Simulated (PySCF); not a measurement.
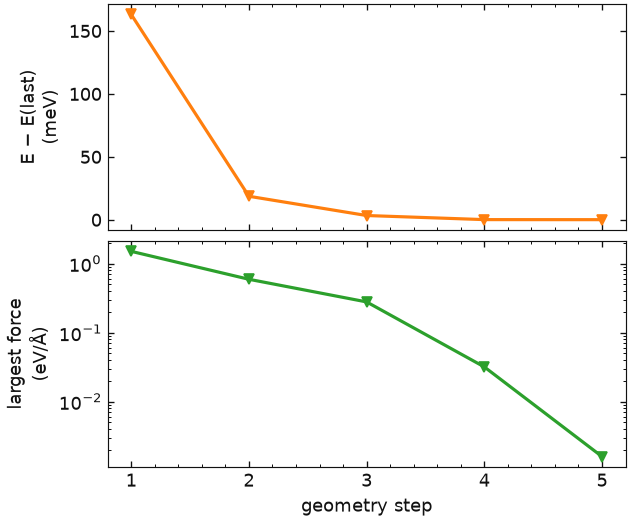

Figure made from data computed with PySCF.

History of a geometry optimisation.

```
mol = gto.M(atom='''
At     0.00000     0.00000     1.50000
At     0.00000     0.00000    -1.50000''',
    basis={'At': 'def2-SVP'},
    ecp={'At': 'def2-SVP'},
    charge=1, spin=1)
mf = dft.UKS(mol, xc='R2SCAN')
mf.grids.atom_grid = (50, 194)  # f atoms: at least (60, 302), unpruned
mf = mf.density_fit()  # At def2-universal-JKFIT
mf.conv_tol = 1e-08; mf.max_cycle = 55
mf.kernel(dm0)
# quasi-Newton relaxation in Cartesian coordinates to a largest gradient under 0.00045 Eh/bohr, steps kept in the point group
```

Run as:
```bash
OMP_NUM_THREADS=2 python run.py
```

How did it end, and what did it gain?

The optimisation met its thresholds at geometry 5, counting the start as the first. The energy fell by about 160 meV from the first step to the last. The largest force goes from about 1.5 eV/Å at the start to 1.6 × 10⁻³ eV/Å at the end.

Run time: the PySCF run behind this (2 atoms in its input) took 6.8 s (wall time) on 2 threads of Arm Neoverse V1. The host was shared with other jobs.
